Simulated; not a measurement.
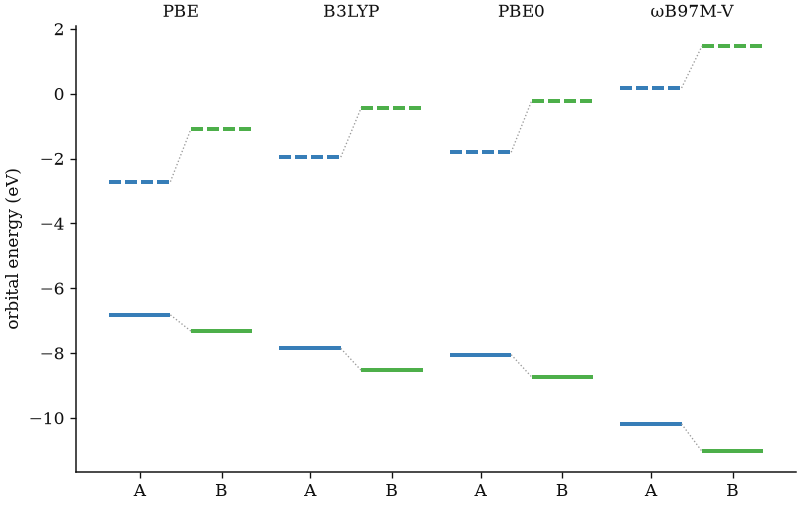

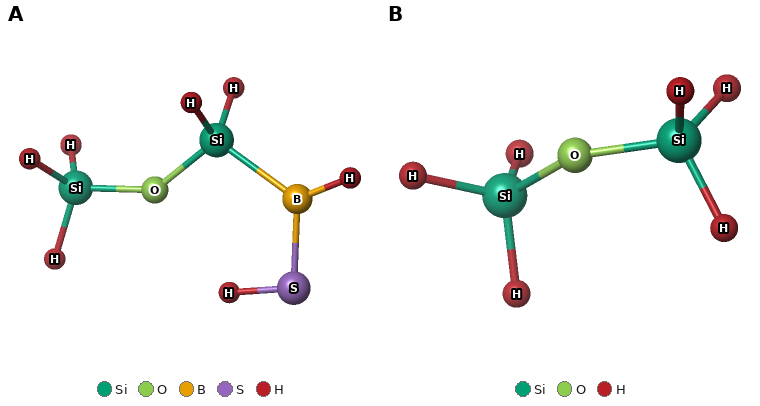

One change: A, BSi₂H₇SO (SMILES [SiH3]O[SiH2]BS), becomes B, Si₂H₆O (SMILES [SiH3]O[SiH3]). BH₂S (bound through B) on Si is replaced by H. HOMO (solid) and LUMO (dashed) computed in def2-TZVPP at PBE0-D4/def2-TZVP geometries, both minima by their frequencies, gas phase. Empty levels above zero depend strongly on the basis.

What does the change do to HOMO and LUMO?

Answer. PBE: the HOMO falls by 0.50 eV, the LUMO rises by 1.62 eV, and the separation goes from 4.11 to 6.22 eV. B3LYP: the HOMO falls by 0.68 eV, the LUMO rises by 1.52 eV, and the separation goes from 5.90 to 8.11 eV. PBE0: the HOMO falls by 0.69 eV, the LUMO rises by 1.59 eV, and the separation goes from 6.24 to 8.52 eV. ωB97M-V: the HOMO falls by 0.85 eV, the LUMO rises by 1.29 eV, and the separation goes from 10.36 to 12.51 eV.

Do the functionals agree on the effect?

Answer. They agree on the direction for both levels; the HOMO shift lies between −0.85 and −0.50 eV and the LUMO shift between 1.29 and 1.62 eV, while the separations themselves differ by up to 6.3 eV between functionals.

Known limits of this run: one conformer of each flexible molecule.
